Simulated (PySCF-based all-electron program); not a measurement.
```xyz
4
charge 0, multiplicity 1
Th    0.0000    0.0000    0.0000
O     0.0000    0.0000    1.6830
H     1.1666    1.6357   -0.5761
H     1.1666   -1.6357   -0.5761
```

Geometry: a fixed input geometry, not necessarily a minimum.

Work out the structure from the coordinates.

Formula H₂OTh. Coordination: 1 Th trigonal pyramidal.

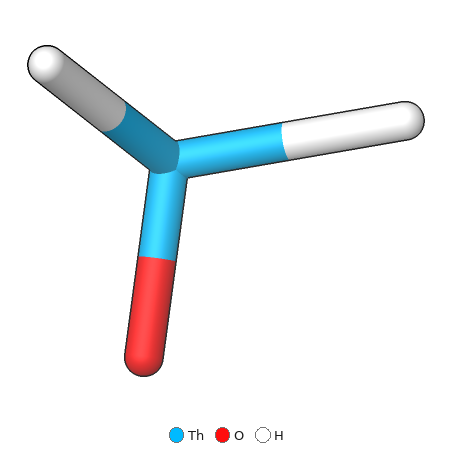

Figure made from data computed with PySCF-based all-electron program.
